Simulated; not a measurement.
# C2H3Al: composite energy at a relaxed geometry

The task is a composite energy at a relaxed geometry, for C2H3Al. SMILES: [CH]1=[CH][AlH]1.

Computed with the Python package of the program. The levels of theory stand in the script.

## (1) Starting point

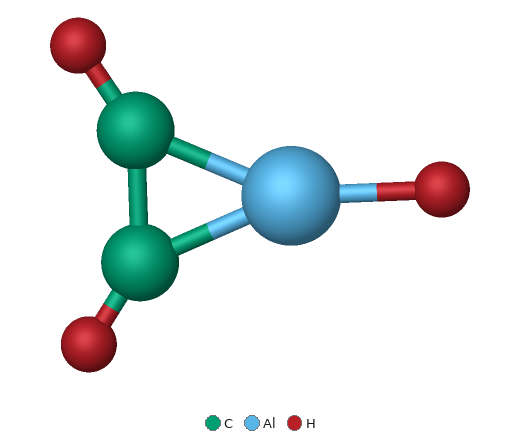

The structure that the script starts from, seen from a chosen angle (carbon teal, aluminium blue, hydrogen red).

The script holds or builds the structure itself.

## (2) Script

File composite_c2h3al.py:

```python
"""Relax C2H3Al cheaply, then refine its energy."""

import itertools

import dft as az
from ase.data import atomic_numbers, covalent_radii
import numpy as np

GEOMETRY = """
C    -0.66210   -0.58000   -0.36550
C     0.48590    0.12440   -0.80960
Al    0.12930    0.32180    0.95610
H    -1.49680   -1.12860   -0.64670
H     1.16330    0.36130   -1.64290
H     0.42240    0.83710    2.46250
"""

molecule = az.Crystal.molecule()
for line in GEOMETRY.strip().splitlines():
    symbol, *xyz = line.split()
    molecule = molecule.atom(symbol, [float(v) for v in xyz])

calculation = molecule.calculation()
calculation = calculation.basis(gaussian="def2-SVP").functional("pbe0", dispersion="d3bj")
symbols = [site.symbol for site in molecule.cartesian_sites]
start = np.array([site.position_ang for site in molecule.cartesian_sites], dtype=float)
r = calculation.relax(force_tolerance=0.01).run().report
end = np.array(r["positions_ang"])
# pairs closer than 1.2 times the sum of covalent radii, before or after
radius = [covalent_radii[atomic_numbers[s]] for s in symbols]
span = lambda where, i, j: np.linalg.norm(where[i] - where[j])
bonded = [(i, j) for i, j in itertools.combinations(range(len(symbols)), 2) if min(span(start, i, j), span(end, i, j)) < 1.2 * (radius[i] + radius[j])]
print("pair        before    after (A)")
for i, j in bonded:
    print(f"{symbols[i]}{i}-{symbols[j]}{j}".ljust(10), f"{span(start, i, j):8.4f} {span(end, i, j):8.4f}")

minimum = az.Crystal.molecule()
for symbol, place in zip(symbols, end):
    minimum = minimum.atom(symbol, place.tolist())
at_minimum = minimum.calculation()
# MP2 extrapolated to the basis limit, plus the small-basis difference CCSD(T) - MP2
level = lambda method, basis: at_minimum.basis(gaussian=basis).correlation(method).run().report
small, large, cluster = level("mp2", "cc-pVDZ"), level("mp2", "cc-pVTZ"), level("ccsd_t", "cc-pVDZ")
corr = lambda each: (each["free_energy_ev"] - each["reference_energy_ev"]) / 27.211386246
mp2_limit = (27 * corr(large) - 8 * corr(small)) / 19
pieces = {"HF / cc-pVTZ": large["reference_energy_ev"] / 27.211386246, "MP2 correlation, DZ-TZ limit": mp2_limit, "CCSD(T) - MP2 / cc-pVDZ": corr(cluster) - corr(small)}
for name, value in pieces.items():
    print(f"{name:32s} {value:14.6f} Ha")
print(f"{'sum':32s} {sum(pieces.values()):14.6f} Ha")
print("T1 diagnostic", round(cluster["correlation"]["coupled_cluster"]["t1_diagnostic"], 4))
```

## (3) The input behind the calls

The engine receives this input (first run):

```yaml
crystal:
  periodic: [false, false, false]
  atoms:
    - { symbol: C, position_ang: [-0.6621, -0.58, -0.3655] }
    - { symbol: C, position_ang: [0.4859, 0.1244, -0.8096] }
    - { symbol: Al, position_ang: [0.1293, 0.3218, 0.9561] }
    - { symbol: H, position_ang: [-1.4968, -1.1286, -0.6467] }
    - { symbol: H, position_ang: [1.1633, 0.3613, -1.6429] }
    - { symbol: H, position_ang: [0.4224, 0.8371, 2.4625] }
basis:
  gaussian:
    orbitals: def2-SVP
hamiltonian:
  xc: pbe0
  dispersion: d3bj
relax:
  f_tol: 0.01
```

## (4) Running it

The run is started by

```bash
$ python composite_c2h3al.py
```

Output:

```text
pair        before    after (A)
C0-C1        1.4182   1.3717
C0-Al2       1.7850   1.8628
C0-H3        1.0377   1.0985
C1-Al2       1.8121   1.8629
C1-H4        1.0997   1.0986
Al2-H5       1.6189   1.5718
HF / cc-pVTZ                        -319.346852 Ha
MP2 correlation, DZ-TZ limit          -0.415669 Ha
CCSD(T) - MP2 / cc-pVDZ               -0.043312 Ha
sum                                 -319.805832 Ha
T1 diagnostic 0.0147
```

Wall time 14 s (1 thread of Arm Neoverse V1, shared host); peak memory 0.27 GiB.

## (5) How the relaxation of run 0 went

Step by step:

| step | E - E(step 1) (eV) | largest force component (eV/Å) |
| --- | --- | --- |
| 1 | 0.0000 | 3.2466 |
| 2 | -0.5065 | 1.1439 |
| 3 | -0.5845 | 0.9154 |
| 4 | -0.6732 | 0.8768 |
| 5 | -0.6897 | 0.0387 |
| 6 | -0.6897 | 0.0032 |

Step 1 is the start.

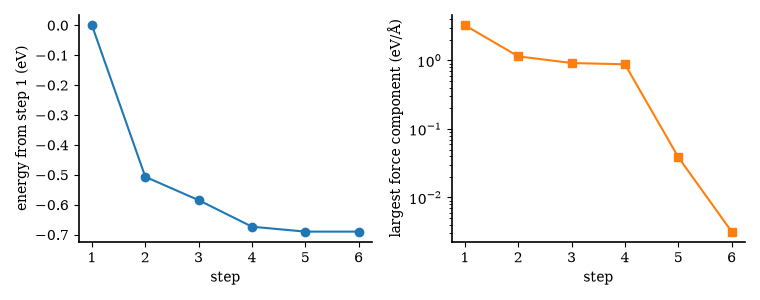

Energy and largest force along the relaxation.

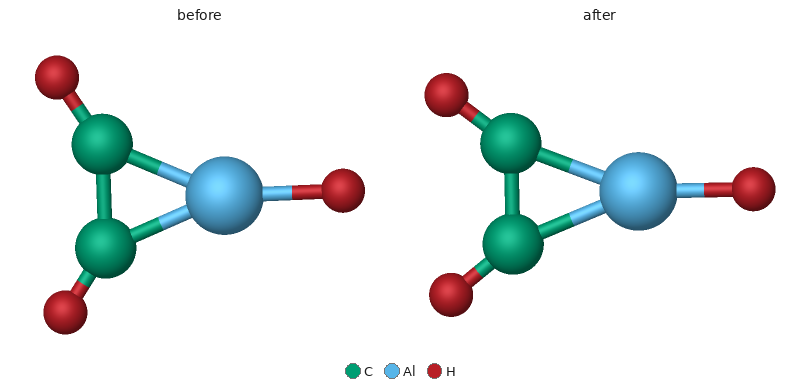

The structure before (left) and after (right) the relaxation, drawn at the same scale.

Before: Bond lengths: C1–C2 1.418 Å, C1–Al3 1.785 Å, C2–Al3 1.812 Å, C1–H4 1.038 Å, C2–H5 1.100 Å, Al3–H6 1.619 Å. Angles: C1–C2–Al3 65.8°, C1–C2–H5 147.4°, Al3–C2–H5 146.7°, C2–C1–Al3 67.8°, C2–C1–H4 146.0°, Al3–C1–H4 145.5°, C1–Al3–C2 46.4°, C1–Al3–H6 158.4°, C2–Al3–H6 154.9°.

After: Bond lengths: C1–C2 1.372 Å, C1–Al3 1.863 Å, C2–Al3 1.863 Å, C1–H4 1.099 Å, C2–H5 1.099 Å, Al3–H6 1.572 Å. Angles: C1–C2–Al3 68.4°, C1–C2–H5 128.1°, Al3–C2–H5 163.5°, C2–C1–Al3 68.4°, C2–C1–H4 128.1°, Al3–C1–H4 163.5°, C1–Al3–C2 43.2°, C1–Al3–H6 158.4°, C2–Al3–H6 158.4°.

Run 0 is this relaxation; the runs after it count from 1.

## (6) The runs side by side

One row for each of the 3 runs:

```tsv
run	basis	method	energy (eV)	iterations in all	CPU time (s)
1	cc-pVDZ	mp2	-8697.6347	11	0.41
2	cc-pVTZ	mp2	-8700.4091	11	1.6
3	cc-pVDZ	ccsd_t	-8698.8132	16	1
```

## (7) Results

| quantity | value |
| --- | --- |
| T1 diagnostic | 0.0147 |
| composite energy | -319.805832 Ha |
| runs compared | 3 |

In words: All 3 runs converged (11 to 16 cycles). A T1 diagnostic under about 0.02 supports a single-reference treatment, as here. Run 0: After 5 moves the largest shift is 0.320 Å, of atom 5 (H). What to keep in mind:
- The sum leaves out core correlation, relativity, the Hartree-Fock basis error and zero-point energy; a DZ-TZ extrapolation is rough.
- Inner cores stay frozen, so this is valence correlation.
- For Al to Cl the sets with a tight d function, cc-pV(X+d)Z, are usual.
- An extrapolation from small basis sets is rough.
